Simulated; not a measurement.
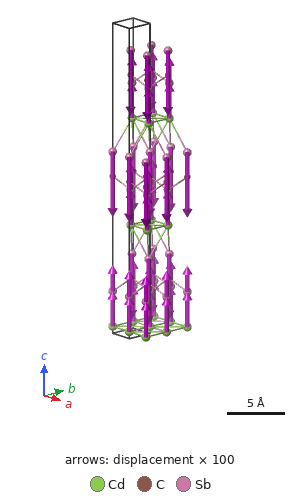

A relaxation of a crystal of CdSb2C (a generated structure, set up in R3m). The starting structure is drawn; purple arrows show the displacements (the part carried along by the change of the cell is left out), 100 times their true length.

The picture is a ball-and-stick view of the conventional cell (3 times the calculation's cell), repeated 2 × 2 × 1 with one cell outlined, seen slightly off an axis. Lengths and directions refer to the drawn axes.

All numbers below come from an electronic-structure code, DFT, r2SCAN+rVV10, plane waves, PAW. Set-up: plane-wave cutoff 500 eV; k-point mesh 8 × 8 × 8; occupations fermi dirac; smearing width 0.03 eV; no spin polarisation; cell and atoms relaxed; force threshold 0.01 eV/Å; at most 120 steps.

Atoms of which element are displaced furthest, and by how much?

Antimony: up to 0.059 Å, against 0.032 Å for cadmium.

What happened in the run?

The energy falls by 13.6 meV per cell of the calculation in 4 accepted moves (5 points after the start). The largest force component goes from 0.073 to 0.0041 eV/Å. The pressure goes from 0.56 to 0.02 GPa. The SCF was repeated once at an unchanged geometry on a basis and grid sized afresh for the cell, which shifted the energy by 0.6 meV per cell of the calculation at most. A Sb atom moves most relative to the cell: 0.059 Å along −c. Largest moves by element: Sb 0.059 Å, Cd 0.032 Å, C 0.003 Å. The drawn cell changes as follows: a = b 3.314 → 3.310 Å (−0.1 %), c 27.855 → 28.580 Å (+2.6 %); the volume changes by +2.3 %. Among the contacts that change: Cd–Sb 3.476 → 3.614 Å, Cd–Sb 3.160 → 3.234 Å, Cd–Cd 3.314 → 3.310 Å, C–Sb 2.195 → 2.190 Å. The space group stays R3m (No. 160).

Cost: the r2SCAN+rVV10 relaxation behind this (4 atoms in its input) took 2 min of wall time on 2 threads of AMD EPYC 7R13 (Zen 3), with a peak memory of 0.98 GiB. The command was `dft run input.yaml --threads 2 --pin off --max-ram 20275MiB --backend cpu --events-out ev --progress --plain --runs-dir out`. The host was shared with other jobs. The program was a development build.
